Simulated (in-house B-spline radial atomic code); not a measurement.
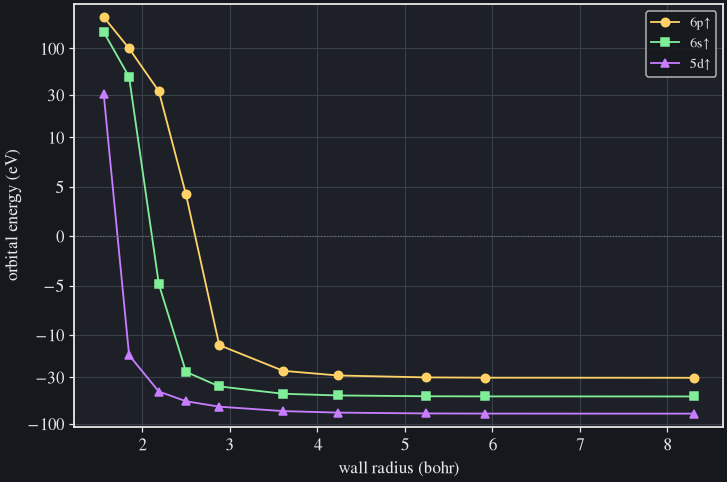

System: the radon ion Rn²⁺, configuration [Xe] 4f14 5d10 6s2 6p4 (high spin). It is put inside a hard spherical wall of varying radius. Computed with an in-house B-spline radial code: scalar-relativistic (spin-free one-electron X2C) Hartree-Fock, spin-polarised, average of configuration, Fermi nucleus, hard spherical wall, basis-set limit. The plot shows the outer orbital energies (spin up), on a scale that is linear within ±10 eV and logarithmic beyond.

Question: How do the levels move, and do any cross?

Answer: The levels rise as the wall closes in: 6p↑ goes from −30.4 eV at 8.3 bohr to 225.5 eV at 1.56 bohr and passes zero between 2.88 and 2.5 bohr. No two of the levels drawn cross. The fastest to rise is 6p↑ (by 255.9 eV), the slowest 5d↑ (by 107.8 eV): the wall presses hardest on the most extended orbitals.

Cost: 10 timed runs behind this took 0.39 to 0.49 s of wall time each (median 0.47 s), on one thread (processor not recorded).
